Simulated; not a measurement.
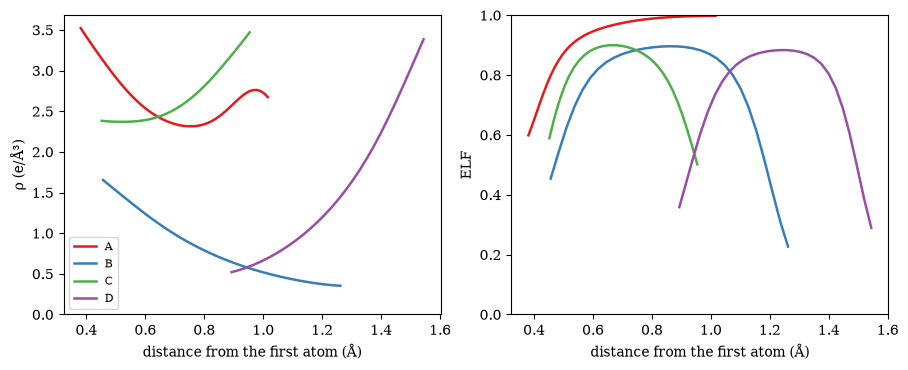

The picture shows: C2H8AlN. Electron density and electron localisation function along straight lines between neighbouring atoms. The curves leave out the atomic cores.

A transition-state structure; geometry: PBE0-D4/def2-TZVP.

These are results of RKS PBE0-D4/def2-TZVPP, not measurements.

Input

```
crystal:
  periodic: [false, false, false]
  atoms:
    - {symbol: Al, position_ang: [0.163950, -1.076533, 0.671737]}
    - {symbol: C, position_ang: [1.090071, 0.644209, -0.217496]}
    - {symbol: H, position_ang: [0.623911, -2.362407, -0.133547]}
    - {symbol: H, position_ang: [0.386698, -0.808535, 2.219694]}
    - {symbol: N, position_ang: [-1.622478, -0.488198, 0.240398]}
    - {symbol: C, position_ang: [-0.998030, 0.283012, -0.657665]}
    - {symbol: H, position_ang: [1.189326, 0.960937, -1.253846]}
    - {symbol: H, position_ang: [1.049626, 1.513139, 0.438948]}
    - {symbol: H, position_ang: [2.022888, 0.101146, 0.006841]}
    - {symbol: H, position_ang: [-2.012611, 0.063521, 0.998198]}
    - {symbol: H, position_ang: [-0.742931, -0.188753, -1.603770]}
    - {symbol: H, position_ang: [-1.150419, 1.358662, -0.709493]}
basis:
  gaussian: {orbitals: def2-TZVPP}
hamiltonian: {xc: pbe0, dispersion: d4}
output: {orbitals: {seedname: orbitals}}
```

Command:

```sh
dft run in.yaml --threads 4 --pin off --events-out ev --progress --plain --max-ram 9574MiB
```

Question: Which curve belongs to which contact (Al–N, C–Al, C–N and N–H)? The first atom named is at distance zero.

Answer: Curve A: N–H (1.02 Å): ρ is about 2.9 e/Å³ halfway; the ELF climbs to about 1 towards the hydrogen, as it does in any bond to H: a covalent bond by its length. Curve B: C–Al (2.15 Å): ρ at the midpoint is about 0.45 e/Å³; the ELF peaks at about 0.90 between the atoms: a polar covalent bond. Curve C: C–N (1.34 Å): ρ at the midpoint is about 2.5 e/Å³; the ELF peaks at about 0.90 between the atoms: localised, covalent bonding. Curve D: Al–N (1.93 Å): ρ at the midpoint is about 0.61 e/Å³; the ELF peaks at about 0.90 in the valence shell of N, 0.7 Å from its nucleus, and is about 0.60 at the midpoint.

The PBE0-D4/def2-TZVPP run behind this (12 atoms in its input) took 2 s of wall time on 4 threads of Arm Neoverse V2. The host was shared with other jobs. The program was a development build.
